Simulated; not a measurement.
# One crystal, many levels of theory: MoSO (2H monolayer (Janus))

Aim: the gap of MoSO (2H monolayer (Janus)) at several levels of theory on one structure, with the time that each takes.

Method: density functionals, hybrids and G0W0, plane waves, PAW.

### Step 1. The structure

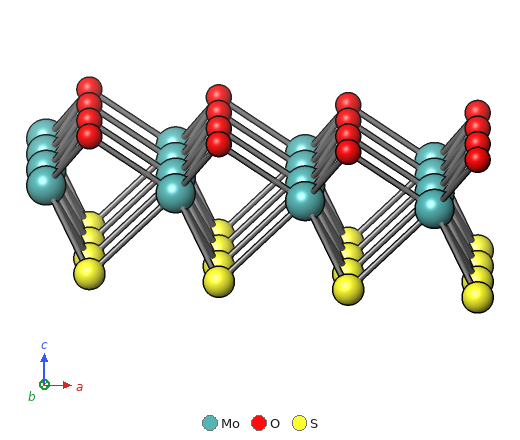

Start, viewed nearly edge on; molybdenum teal, oxygen red, sulfur yellow. 4×4×1 cells are drawn.

The cell holds 3 atoms: 1 Mo, 1 O and 1 S. Cell: a = 3.000 Å, b = 3.000 Å, c = 28.800 Å, α = 90.0°, β = 90.0°, γ = 120.0°. Vacuum lies along c.

The structure was relaxed with PBE. The runs that relaxed it are not among those shown. The Coulomb interaction is cut off across the vacuum.

The logs state that the PAW files were generated under PBE.

### Step 2. PBE on the 9×9×1 mesh

Levels along a band path and on the mesh show where this functional puts the band edges.

This step: DFT, PBE, plane waves, PAW; PAW set soft_1.

input.yaml

```yaml
crystal:
  lattice:
    - [3.0000149636, 0.0, 0.0]
    - [-1.5000074818, 2.5980891702, 0.0]
    - [0.0, 0.0, 28.8]
  atoms:
    - { symbol: Mo, position: [0.3333333333, 0.6666666667, 0.5083329186] }
    - { symbol: O, position: [0.6666666667, 0.3333333333, 0.5482210235] }
    - { symbol: S, position: [0.6666666667, 0.3333333333, 0.4517789765] }
  periodic: [true, true, false]
kpoints:
  mp_grid: { grid: [9, 9, 1] }
  band_path:
    path:
      - [0, 0, 0]
      - [0.5, 0, 0]
      - [0.3333333333333, 0.3333333333333, 0]
      - [0, 0, 0]
    npoints: 10
hamiltonian:
  xc: pbe
  pseudopotentials: { kind: paw, paw: { folder: soft_1 } }
scf:
  occupations: { method: fermi_dirac, width: 0.02 }
  n_extra_bands: 5
output:
  eigenvalues: true
  forces: true
  stress: true
  write_density: true
  write_potential: true
  elf: true
  volumetric_format: npy
```

Launch:

```sh
$ dft run input.yaml --threads 4 --pin off --max-ram 17510MiB --backend cpu --events-out ev --progress --plain --runs-dir out
```

Numbers of over 12 decimals in the logs are rounded to 6 here.

The program printed:

```text
scf.n_extra_bands = 5 over 13 filled bands (N_el = 26.0): the run solves 18 bands
Engine: dft, aarch64-unknown-linux-gnu
Pseudopotentials: kind: paw
Pseudopotential: Mo, paw, valence charge 14, recommended cutoff 420 eV (normal), soft_1/Mo.paw
Pseudopotential: O, paw, valence charge 6, recommended cutoff 420 eV (normal), soft_1/O.paw
Pseudopotential: S, paw, valence charge 6, recommended cutoff 420 eV (normal), soft_1/S.paw
Functional definition: PBE
  parameter kappa = 0.804
  parameter beta = 0.066725
  exchange = pbe_x(kappa = kappa, mu = beta*pi^2/3)
  correlation = pbe_c(beta = beta)
Crystal: 3 atoms, lattice volume = 224.476 Å³
Basis set: ecut = 420 eV, 4249 PW (Γ), exchange–correlation on 48×48×400 points (8 copies of the dense FFT grid, shifted against one another)
Bands: 18, of which v1, the nominal top of the filled ones, is band 13 counted from 1 (12 counted from 0)
Symmetry: 6 space group operations
Space group: P3m1 (ITA 156), of the structure as read, at distance tolerance 6.1e-5 Å
k-points: 12 of 81 (time reversal used)
Non-local potential: Mo, projectors of the file, l = 0: 3, l = 1: 2, l = 2: 2, l = 3: 1
Non-local potential: O, projectors of the file, l = 0: 2, l = 1: 2, l = 2: 1
Non-local potential: S, projectors of the file, l = 0: 2, l = 1: 2, l = 2: 1
PAW form: soft (Blöchl's): semilocal exchange-correlation on the pseudo side does not see the compensation charge
PAW one-centre angular grid: Mo, 590 points (default); XC on 64 Gauss nodes
PAW one-centre angular grid: O, 110 points (default); XC on 64 Gauss nodes
PAW one-centre angular grid: S, 110 points (default); XC on 64 Gauss nodes
Initial density: superposition of atomic densities (neutral atoms: chi_scale 0, normalization atom)
Initial wavefunctions: pseudopotential atomic-orbital guess
Functional: x = pbe(κ = 0.804, μ = 0.219515), c = pbe(β = 0.066725)
SCF iter   1: F=—  HF=-6430.268215 eV  |F-HF|=—  |Δ(HF+E_count)|=         —  Δρ=7.08e-2  dr2=1.43e1  ethr=3.10e-3  ⟨swp⟩=16.8  Hψ=2364  notcnv=0
preconditioner: auto → none  [insulator: Δε(μ)=1.979 eV  Ē_g=11.692 eV  σ=0.020 eV  W_gap=1.00  n_scr=16 (ndim 8)  ℏωp=10.5 eV  f_vac=0.774  D(μ)=0.00/eV (n_scr^D=0)  ε∞_Penn≈1.8]
SCF iter   2: F=—  HF=-6433.889357 eV  |F-HF|=—  |Δ(HF+E_count)|=    3.62e0  Δρ=1.44e-1  dr2=7.80e1  ethr=3.10e-3  ⟨swp⟩=6.9  Hψ=1001  notcnv=0  defer=12  recentre
preconditioner: auto → LDOS  [insulator: Δε(μ)=0.166 eV  Ē_g=9.359 eV  σ=0.020 eV  W_gap=0.83  n_scr=16 (ndim 8)  ℏωp=10.5 eV  f_vac=0.781  D(μ)=1.05/eV (n_scr^D=8)  ε∞_Penn≈2.3  β→1.0]
SCF iter   3: F=—  HF=-6427.925052 eV  |F-HF|=—  |Δ(HF+E_count)|=    5.96e0  Δρ=3.63e-2  dr2=4.75e0  ethr=3.10e-3  ⟨swp⟩=5.2  Hψ=854  notcnv=0  defer=6
SCF iter   4: F=—  HF=-6427.083036 eV  |F-HF|=—  |Δ(HF+E_count)|=   8.42e-1  Δρ=1.15e-2  dr2=6.16e-1  ethr=3.10e-3  ⟨swp⟩=4.0  Hψ=613  notcnv=0  defer=12
SCF iter   5: F=—  HF=-6427.116298 eV  |F-HF|=—  |Δ(HF+E_count)|=   3.33e-2  Δρ=9.16e-3  dr2=1.35e0  ethr=2.37e-3  ⟨swp⟩=4.0  Hψ=474  notcnv=0  defer=12
SCF iter   6: F=—  HF=-6426.991697 eV  |F-HF|=—  |Δ(HF+E_count)|=   1.25e-1  Δρ=2.33e-3  dr2=2.92e-2  ethr=2.37e-3  ⟨swp⟩=3.2  Hψ=331  notcnv=0  defer=12
SCF iter   7: F=—  HF=-6426.993618 eV  |F-HF|=—  |Δ(HF+E_count)|=   1.92e-3  Δρ=1.23e-3  dr2=5.10e-3  ethr=1.12e-4  ⟨swp⟩=4.1  Hψ=606  notcnv=0  defer=11
SCF iter   8: F=—  HF=-6426.992766 eV  |F-HF|=—  |Δ(HF+E_count)|=   8.52e-4  Δρ=2.83e-4  dr2=1.40e-4  ethr=1.96e-5  ⟨swp⟩=3.7  Hψ=490  notcnv=0  defer=11
SCF iter   9: F=—  HF=-6426.992753 eV  |F-HF|=—  |Δ(HF+E_count)|=   1.27e-5  Δρ=8.80e-5  dr2=1.58e-5  ethr=5.40e-7  ⟨swp⟩=3.9  Hψ=465  notcnv=0  defer=11
SCF iter  10: F=—  HF=-6426.992737 eV  |F-HF|=—  |Δ(HF+E_count)|=   1.65e-5  Δρ=2.27e-5  dr2=4.75e-7  ethr=6.08e-8  ⟨swp⟩=3.6  Hψ=456  notcnv=0  defer=11
SCF iter  11: F=-6426.992737 eV  HF=-6426.992737 eV  |F-HF|=1.92e-8  |Δ(HF+E_count)|=   1.81e-7  Δρ=5.91e-6  dr2=5.31e-8  ethr=3.85e-10  ⟨swp⟩=30.8  Hψ=2941  notcnv=0
SCF 1 converged in 11 iterations: F = -6426.992737 eV  dr2 = 5.31e-8
[...]
NSCF: frozen V_eff on 31 k-points
WARN: The output density's exchange-correlation potential varies sharply where the density is thin. Do not read a vacuum level from v_tot or v_xc, or from such a field of the output density. On a cell that repeats whose density bears no net charge and no dipole along the vacuum's axis use v_es (v_loc + v_h of the components); under efield.dipole_correction with no amplitude use v_es + v_field, which holds any externa [...]
SCF converged after 11 iterations
Free energy (F): -6426.992737 eV
Harris-Foulkes:  -6426.992737 eV  (|F-HF|=1.92e-8)
Internal energy: -6426.992737 eV  (E = F + TS)
E sigma→0 (E₀):  -6426.992737 eV
Fermi energy:    -5.260533 eV
--- Per-component energies (eV) ---
  E_band       = -610.369474
  E_kinetic    = 695.030479
  E_local      = -48305.094490  (includes V_loc(G=0)·N_el)
  E_nonlocal   = 233.637531
  E_hartree    = 23685.113296
  E_xc         = -336.587028
  E_vxc        = -393.600566  (∫ρ·V_xc dr)
  E_paw        = -3981.606249  (= ΣΔE_a)
  E_vpaw       = -210.581177  (= ΣTr[D̂ρ^β])
  E_aug_tail   = 0.000820  (compensation charges beyond the density's cutoff)
  E_ewald      = 21582.512904
  E_smearing   = -0.000000  (= −TS)
  E_closure    = 0.000000  (closes the sum)
  Σ components = -6426.992737   (vs F -6426.992737, Δ=0.00e0)
--- Forces (eV/Å), atoms counted from 1 ---
  atom   1  Mo    -0.00000000    -0.00000000    -0.00013884
  atom   2  O      0.00000000    -0.00000000     0.00009535
  atom   3  S     -0.00000000    -0.00000000    -0.00000475
  max |Σ_I F_I| component: 4.82e-5 eV/Å
--- 2D stress c σ (N/m, compression-positive) ---
       -0.002765       0.000000       0.000000
       -0.000000      -0.002765      -0.000000
        0.000000       0.000000       0.000000
  P = ½ c Tr σ = -0.0028 N/m
--- Band table (eV; the first three rows and the last of 12) ---
  k-point 0: bands = [... 9 lower, -9.0329, -8.0058, -8.0058, -5.7974, -3.7565, -3.7565, -3.1667, -3.1667, ... 1 higher]
  k-point 1: bands = [... 9 lower, -9.1391, -8.2193, -8.1751, -6.0317, -3.8541, -3.7084, -3.4874, -3.0407, ... 1 higher]
  k-point 2: bands = [... 9 lower, -9.8557, -8.4209, -8.3562, -6.7236, -4.1232, -3.8311, -3.3201, -2.5294, ... 1 higher]
  k-point 11: bands = [... 9 lower, -10.5553, -9.6032, -8.8161, -6.8374, -4.7098, -3.0239, -2.5180, -1.8240, ... 1 higher]
```

Run time: 4 s. Hardware: 4 threads of Arm Neoverse V2, shared host; peak memory 0.49 GiB; 12 s of CPU time.

In the SCF lines HF is the Harris–Foulkes energy and dr2 the Hartree energy of the density residual, in eV; the loop may stop once dr2 is under the threshold and the program's other checks hold. Hψ counts applications of the Hamiltonian.

Numbers from this step:

| Quantity | Value |
| --- | --- |
| filled bands | 13 |
| gap | 1.088 eV |
| valence top at | Γ |
| conduction bottom at | K |
| least direct gap | 2.041 eV |
| cell height | 28.80 Å |
| thickness between outer atoms | 2.778 Å |
| ionisation potential (top face) | 6.680 eV |
| electron affinity (top face) | 5.592 eV |

Over mesh and path the gap is 1.088 eV, from k = Γ to k = (0.333, 0.333, 0.000). The least direct gap found is 2.041 eV, at k = Γ. The program's warnings for this run: xc potential rough in thin density.

### Step 3. PBE+SOC on the 9×9×1 mesh

This run has two-component orbitals with spin-orbit coupling.

This step: DFT, PBE with spin-orbit coupling, plane waves, PAW; PAW set soft_1.

input.yaml, the sections that differ from step 2:

```yaml
hamiltonian:
  xc: pbe
  pseudopotentials: { kind: paw_fr, paw: { folder: soft_1 } }
scf:
  occupations: { method: fermi_dirac, width: 0.02 }
  n_extra_bands: 10
magnetization:
  noncollinear: true
  spin_orbit: true
output:
  eigenvalues: true
  forces: true
  stress: true
# crystal, kpoints: as in step 2
```

The program printed:

```text
[...]
non-collinear run that drives no moment, with spin-orbit: no starting moment large enough to seed its density (crystal.atoms[].spin), no starting occupations that ask for one, no magnetisation constraint and no magnetic field, so the semilocal B_xc is pinned to zero
Crystal: 3 atoms, lattice volume = 224.476 Å³
Basis set: ecut = 420 eV, 4249 PW (Γ), exchange–correlation on 48×48×400 points (8 copies of the dense FFT grid, shifted against one another)
Bands: 36, of which v1, the nominal top of the filled ones, is band 26 counted from 1 (25 counted from 0)
Symmetry: 6 space group operations + 6 with time reversal
[...]
k-points: 12 of 81 (time reversal used)
Projection manifold: j_resolved (fully-relativistic pseudo-atomic orbitals)
[...]
Fermi energy:    -5.260687 eV
[...]
--- Forces (eV/Å), atoms counted from 1 ---
  atom   1  Mo     0.00000000    -0.00000000     0.00108834
  atom   2  O      0.00000000    -0.00000000     0.00046873
  atom   3  S      0.00000000    -0.00000000    -0.00155967
  max |Σ_I F_I| component: 2.60e-6 eV/Å
--- 2D stress c σ (N/m, compression-positive) ---
       -0.001401       0.000000       0.000000
        0.000000      -0.001401       0.000000
        0.000000       0.000000       0.000000
  P = ½ c Tr σ = -0.0014 N/m
--- Band table (eV; the first three rows and the last of 12) ---
  k-point 0: bands = [... 22 lower, -7.9914, -7.9914, -5.7963, -5.7963, -3.7616, -3.7616, -3.7532, -3.7532, ... 6 higher]
  k-point 1: bands = [... 22 lower, -8.1811, -8.1550, -6.0318, -6.0294, -3.8983, -3.8285, -3.7277, -3.6736, ... 6 higher]
  k-point 2: bands = [... 22 lower, -8.3543, -8.3280, -6.7303, -6.7148, -4.1641, -4.0877, -3.8386, -3.8223, ... 6 higher]
  k-point 11: bands = [... 22 lower, -8.8270, -8.8067, -6.9060, -6.7662, -4.7138, -4.7084, -3.0516, -3.0001, ... 6 higher]
[key lines of the parts left out:]
SCF converged after 11 iterations
Magnetization: |M| = 0.0000 μB,  M = (+0.0000, +0.0000, +0.0000) μB
Free energy (F): -6428.167008 eV
```

Elapsed: 17 s, on 4 threads; peak memory 1 GiB.

Numbers from this step:

```yaml
filled_bands: 26
gap: 1.083 eV
valence_top_at: Γ
conduction_bottom_at: K
least_direct_gap: 2.028 eV
cell_height: 28.80 Å
thickness_between_outer_atoms: 2.778 Å
ionisation_potential_top_face: 6.678 eV
electron_affinity_top_face: 5.596 eV
```

Over mesh and path the gap is 1.083 eV, from k = Γ to k = (0.333, 0.333, 0.000). The least direct gap found is 2.028 eV, at k = (0.050, 0.000, 0.000). PBE+SOC against PBE: 1.083 − 1.088 = −0.005 eV, with the same mesh, set of files (read in its fully relativistic form for the spin-orbit run) and cutoff, and both edges at the same k points.

### Step 4. r2SCAN on the 9×9×1 mesh

r2SCAN is a meta-GGA: it depends on the kinetic-energy density as well as on the density and its gradient.

This step: DFT, r2SCAN, plane waves, PAW; PAW set soft_1.

input.yaml, the sections that differ from step 3:

```yaml
kpoints:
  mp_grid: { grid: [9, 9, 1] }
  band_path:
    path: [[0.0, 0.0, 0.0], [0.5, 0.0, 0.0], [0.3333333333, 0.3333333333, 0.0]]
    npoints: 1
hamiltonian:
  xc: r2scan
  pseudopotentials: { kind: paw, paw: { folder: soft_1 } }
scf:
  occupations: { method: fixed }
  n_extra_bands: 5
# crystal, output: as in step 3
# magnetization: removed
```

The program printed:

```text
[...]
Crystal: 3 atoms, lattice volume = 224.476 Å³
Basis set: ecut = 500 eV, 5817 PW (Γ), exchange–correlation on 96×96×864 points (64 copies of the dense FFT grid, shifted against one another)
Bands: 18, of which v1, the nominal top of the filled ones, is band 13 counted from 1 (12 counted from 0)
Symmetry: 6 space group operations
[...]
k-point 0: bands = [... 9 lower, -9.4159, -8.3448, -8.3448, -6.0305, -3.7849, -3.7849, -3.2208, -3.2208, ... 1 higher]
  k-point 1: bands = [... 9 lower, -9.5293, -8.5655, -8.5180, -6.2723, -3.8927, -3.7670, -3.5045, -3.0633, ... 1 higher]
  k-point 2: bands = [... 9 lower, -10.2617, -8.7840, -8.7093, -6.9783, -4.1770, -3.9176, -3.3123, -2.5181, ... 1 higher]
  k-point 11: bands = [... 9 lower, -10.9789, -9.9856, -9.2184, -7.0997, -4.8504, -3.0345, -2.5406, -1.7685, ... 1 higher]
[key lines of the parts left out:]
SCF converged after 11 iterations
Free energy (F): -6443.561777 eV
Fermi energy:    -6.030457 eV
P = ½ c Tr σ = -1.2638 N/m
```

Elapsed: 5.8 s, on 4 threads; peak memory 0.89 GiB; 21 s of CPU time.

This step gave:

```yaml
gap: 1.180 eV
valence_top_at: Γ
conduction_bottom_at: K
least_direct_gap: 2.246 eV
ionisation_potential_top_face: 6.964 eV
electron_affinity_top_face: 5.784 eV
```

Over mesh and listed points the gap is 1.180 eV, from k = Γ to k = (0.333, 0.333, 0.000). The least direct gap found is 2.246 eV, at k = Γ. r2SCAN against PBE: 1.180 − 1.088 = +0.092 eV. The runs also differ in plane-wave cutoff (420 eV and 500 eV), so how much of this comes from the functional alone is not known. The program's warnings for this run: metallic iterate.

### Step 5. HSE06 on the 6×6×1 mesh

HSE06 mixes in a quarter of exact exchange at short range.

This step: DFT, HSE06, plane waves, PAW; PAW set soft_1.

input.yaml, as its differences from that of step 4:

```diff
@@ -11,3 +11,3 @@
 kpoints:
-  mp_grid: { grid: [9, 9, 1] }
+  mp_grid: { grid: [6, 6, 1] }
   band_path:
@@ -16,3 +16,3 @@
 hamiltonian:
-  xc: r2scan
+  xc: hse06
   pseudopotentials: { kind: paw, paw: { folder: soft_1 } }
@@ -21,5 +21,4 @@
   n_extra_bands: 5
+  convergence: { dr2_threshold: 1.0e-10 }
 output:
   eigenvalues: true
-  forces: true
-  stress: true
```

The program printed:

```text
[...]
davidson cushion auto → on  (no smearing: the cushion is to keep the highest requested band from converging to the state above it; pin scf.eigensolver.cushion to override)
Crystal: 3 atoms, lattice volume = 224.476 Å³
Basis set: ecut = 420 eV, 4249 PW (Γ)
Bands: 18, of which v1, the nominal top of the filled ones, is band 13 counted from 1 (12 counted from 0)
Symmetry: 6 space group operations
[...]
k-points: 7 of 36 (time reversal used)
[...]
k-point 0: bands = [... 9 lower, -10.0595, -8.8000, -8.8000, -6.3819, -3.5037, -3.5037, -2.9191, -2.9191, ... 1 higher]
  k-point 1: bands = [... 9 lower, -10.4577, -9.2507, -9.1256, -7.0097, -3.8429, -3.5900, -3.1922, -2.4420, ... 1 higher]
  k-point 2: bands = [... 9 lower, -11.6929, -9.5528, -9.0595, -7.9454, -3.9094, -3.7204, -2.5046, -1.5743, ... 1 higher]
  k-point 6: bands = [... 9 lower, -11.8374, -10.7200, -9.8839, -7.4432, -4.7471, -2.7135, -2.1563, -1.3250, ... 1 higher]
  the weakly bound empty levels are not read free of the cell's end (exact_exchange)
[key lines of the parts left out:]
Free energy (F): -6429.029041 eV
Fermi energy:    -6.381891 eV
```

Wall time 32 s (4 threads); peak memory 2.5 GiB.

This step gave:

```
gap                             : 1.635 eV
valence top at                  : Γ
conduction bottom at            : K
least direct gap                : 2.696 eV
ionisation potential (top face) : 7.419 eV
electron affinity (top face)    : 5.784 eV
exact-exchange fraction         : 0.25
```

Over mesh and listed points the gap is 1.635 eV, from k = Γ to k = (0.333, 0.333, 0.000). The least direct gap found is 2.696 eV, at k = (0.333, 0.333, 0.000). HSE06 against PBE: 1.635 − 1.088 = +0.547 eV. The runs also differ in mesh (9×9×1 and 6×6×1), so how much of this comes from the functional alone is not known. The program's warnings for this run: metallic iterate.

### Step 6. PBE0 on the 6×6×1 mesh

PBE0 mixes in a quarter of exact exchange at all distances.

This step: DFT, PBE0, plane waves, PAW; PAW set soft_1.

input.yaml, as its differences from that of step 5:

```diff
@@ -16,3 +16,3 @@
 hamiltonian:
-  xc: hse06
+  xc: pbe0
   pseudopotentials: { kind: paw, paw: { folder: soft_1 } }
@@ -21,3 +21,2 @@
   n_extra_bands: 5
-  convergence: { dr2_threshold: 1.0e-10 }
 output:
```

The program printed:

```text
[...]
Crystal: 3 atoms, lattice volume = 224.476 Å³
Basis set: ecut = 420 eV, 4249 PW (Γ)
Bands: 18, of which v1, the nominal top of the filled ones, is band 13 counted from 1 (12 counted from 0)
Symmetry: 6 space group operations
[...]
k-points: 7 of 36 (time reversal used)
[...]
k-point 0: bands = [... 9 lower, -10.4697, -9.1813, -9.1813, -6.7392, -3.1477, -3.1477, -2.5562, -2.5562, ... 1 higher]
  k-point 1: bands = [... 9 lower, -10.8650, -9.6425, -9.5136, -7.3819, -3.4898, -3.2353, -2.8301, -2.0697, ... 1 higher]
  k-point 2: bands = [... 9 lower, -12.0986, -9.9528, -9.4496, -8.3368, -3.5463, -3.3685, -2.1336, -1.1945, ... 1 higher]
  k-point 6: bands = [... 9 lower, -12.2510, -11.1228, -10.2848, -7.8076, -4.4225, -2.3478, -1.7760, -0.9430, ... 1 higher]
  the weakly bound empty levels are not read free of the cell's end (exact_exchange)
[key lines of the parts left out:]
Free energy (F): -6428.900750 eV
Fermi energy:    -6.739216 eV
```

It took 28 s on 4 threads; peak memory 2.5 GiB.

This step gave:

| Item | Value |
| --- | --- |
| gap | 2.317 eV |
| valence top at | Γ |
| conduction bottom at | K |
| least direct gap | 3.385 eV |
| ionisation potential (top face) | 7.784 eV |
| electron affinity (top face) | 5.467 eV |
| exact-exchange fraction | 0.25 |

Over mesh and listed points the gap is 2.317 eV, from k = Γ to k = (0.333, 0.333, 0.000). The least direct gap found is 3.385 eV, at k = (0.333, 0.333, 0.000). PBE0 against HSE06: 2.317 − 1.635 = +0.682 eV, with the same mesh, files and cutoff, and both edges at the same k points. The program's warnings for this run: metallic iterate.

[end of part 1 of 2]

[Paths, hosts, dates, memory and timing lines, banners, echoed tables and standing remarks are left out of the program output.]

[Logs are printed without paths, hosts, clocks, repeated set-up lines and the standing remarks that a program may print on its own settings, such as how far it seeks lower states.]

[Runs of the session that timed out or met a known fault of the program may be left out.]

[Cells called generated may have been cut or substituted from an entry of the Crystallography Open Database or the Materials Project.]

[Hosts, paths, dates, database ids (printed as entryN), source tags and the programs' standing remarks are cut or masked in the printed files.]
